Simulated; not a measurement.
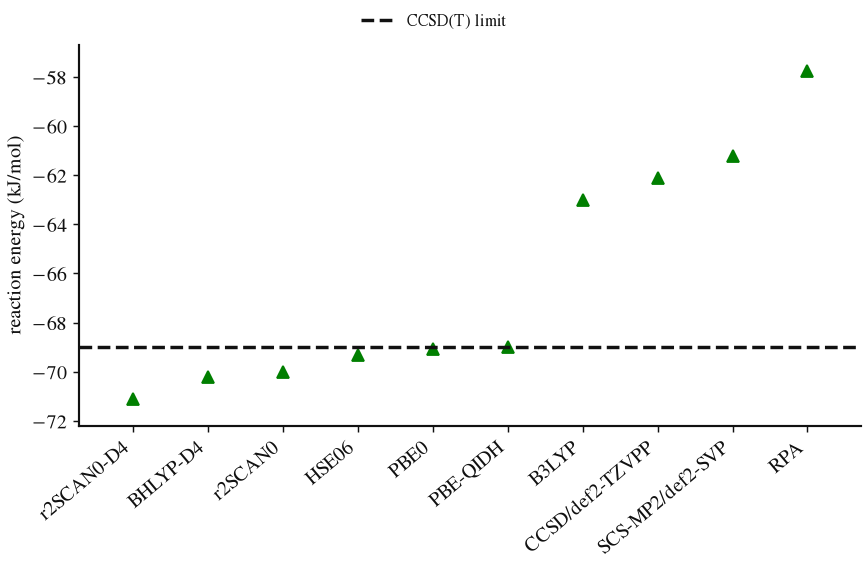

Electronic reaction energy of SnNH₅ ([NH2][SnH3]) + CH₄S (CS) → CH₆SSn (C[S][SnH3]) + NH₃ (N) (SMILES in brackets) at several levels (functionals in def2-TZVPP unless a basis is named), isolated molecules at PBE0-D4 triple-zeta geometries, minima by their frequencies, no zero-point or thermal terms. The line is frozen-core CCSD(T) at the basis limit (MP2 extrapolated from triple and quadruple zeta, plus CCSD(T) less MP2 in a smaller set). PBE-QIDH and RPA hold a correlation term that converges slowly with the basis, so part of the distance to the limit is basis error. No dispersion term is added to r2SCAN0, HSE06, PBE0, PBE-QIDH and B3LYP. The distance of CCSD/def2-TZVPP and SCS-MP2/def2-SVP to the limit includes basis error. Core potentials past Kr. The limit lies 5.8 kJ/mol from CCSD(T)/def2-TZVPP, so the line itself is uncertain by a part of that.

> What do zero-point energy and temperature add?

Zero-point change 5.7 kJ/mol; at 298.15 K and 1 bar the CCSD(T) limit plus thermal terms gives an enthalpy of reaction of −61.0 and a free energy of −57.6 kJ/mol (harmonic PBE0-D4 modes, ideal gas).

> Give the values.

| level | kJ/mol | less CCSD(T) limit |
| --- | --- | --- |
| r2SCAN0-D4 | −71.1 | −2.1 |
| BHLYP-D4 | −70.2 | −1.2 |
| r2SCAN0 | −70.0 | −1.0 |
| HSE06 | −69.3 | −0.3 |
| PBE0 | −69.1 | 0.0 |
| PBE-QIDH | −69.0 | 0.0 |
| B3LYP | −63.0 | 6.0 |
| CCSD/def2-TZVPP | −62.1 | 6.9 |
| SCS-MP2/def2-SVP | −61.2 | 7.8 |
| RPA | −57.8 | 11.3 |
| CCSD(T) limit | −69.0 | 0.0 |

Note: outer-core shells are correlated without core-valence functions, which makes the correlated values less sure; spin-orbit coupling is left out, and with Sn it can shift these values.
